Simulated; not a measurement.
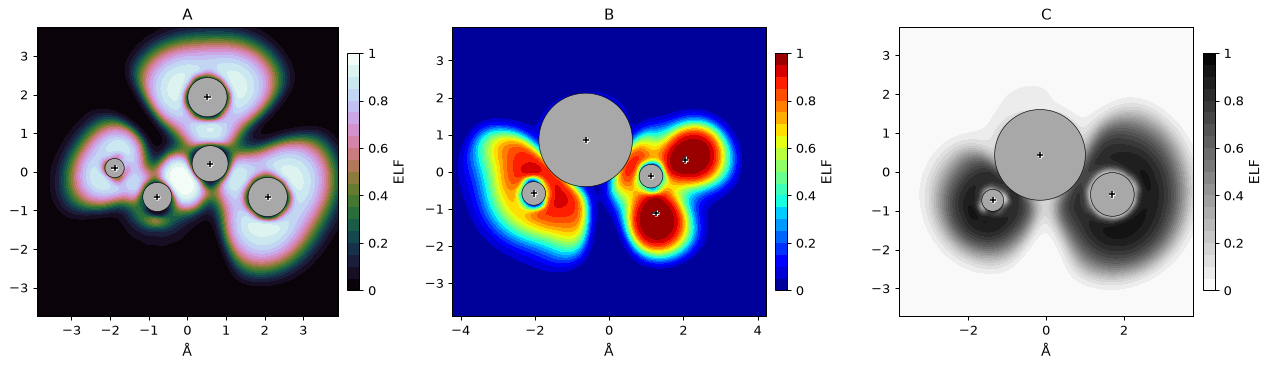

The ELF of 3 systems, each on a plane through atoms (crosses mark nuclei in the plane; grey discs cover the cores).

These are results of an electronic-structure code, RKS PBE0-D4/def2-TZVPP, not measurements.

System 1: Cl₂H₄HfN₂ (SMILES [NH2][Hf]([NH2])([Cl])[Cl]), the plane of atoms Hf2, N1 and H7. Geometry: PBE0-D4/def2-TZVP; core potentials replace the inner electrons of Hf.

```xyz
9

N    -0.6923    1.4615   -0.4863
Hf   -0.1272   -0.0968    0.6549
N     0.8988   -1.3049   -0.5779
Cl   -2.0529   -1.2041    1.4560
Cl    1.2814    0.6829    2.3822
H    -1.2305    2.2531   -0.1596
H    -0.4877    1.5839   -1.4672
H     1.9016   -1.2936   -0.7076
H     0.5088   -2.0819   -1.0946
```

System 2: CBCl₂F₃, the plane of atoms C2, B5 and Cl6. Geometry: PBE0-D4/def2-TZVP.

```json
{"atom": "F", "x (Å)": "-0.5590", "y (Å)": "-1.3308", "z (Å)": "0.9436"}
{"atom": "C", "x (Å)": "0.3464", "y (Å)": "-0.5081", "z (Å)": "0.3880"}
{"atom": "F", "x (Å)": "1.0298", "y (Å)": "0.0723", "z (Å)": "1.3871"}
{"atom": "F", "x (Å)": "1.2083", "y (Å)": "-1.2686", "z (Å)": "-0.2922"}
{"atom": "B", "x (Å)": "-0.3939", "y (Å)": "0.6055", "z (Å)": "-0.5218"}
{"atom": "Cl", "x (Å)": "-1.4838", "y (Å)": "1.6856", "z (Å)": "0.2639"}
{"atom": "Cl", "x (Å)": "-0.0864", "y (Å)": "0.6761", "z (Å)": "-2.2145"}
```

System 3: ClFOSW (SMILES [O]=[W]([F])(=[S])[Cl]), the plane of atoms O1, W2 and S4. Geometry: PBE0-D4/def2-TZVP; core potentials replace the inner electrons of W.

```yaml
atoms:
  - { symbol: O, position_ang: [-0.3512, -0.5125, 1.6228] }
  - { symbol: W, position_ang: [0.0705, -0.0646, 0.0513] }
  - { symbol: F, position_ang: [1.7778, -0.6632, -0.3157] }
  - { symbol: S, position_ang: [-1.3025, -0.9975, -1.2664] }
  - { symbol: Cl, position_ang: [-0.1446, 2.1641, -0.1333] }
```

Which map belongs to which system?

Answer. Panel A is system 2, CBCl₂F₃: the plane holds C, F, B and Cl. C–F (1.34 Å): the ELF peaks at about 0.80 between the atoms (a shared but strongly polarised pair). Panel B is system 1, Cl₂H₄HfN₂: the plane holds N, Hf and H. Hf–N (2.01 Å): the ELF peaks at about 0.90 in the valence shell of N, 0.6 Å from its nucleus, and is about 0.30 at the midpoint. Panel C is system 3, ClFOSW: the plane holds O, W and S. W–O (1.69 Å): the ELF peaks at about 0.80 in the valence shell of O, 0.5 Å from its nucleus, and drops to about 0.40 between the two atoms.

Run times: 3 timed runs behind this (PBE0-D4/def2-TZVPP single point; inputs of 5 to 9 atoms) needed 2.3 to 4.2 s of wall time each, on 4 threads of Arm Neoverse V1 or Arm Neoverse V2. Launch command: `dft run in.yaml --threads 4 --pin off --events-out ev --progress --plain --max-ram 10444MiB`. The hosts were shared, and the program was a development build.
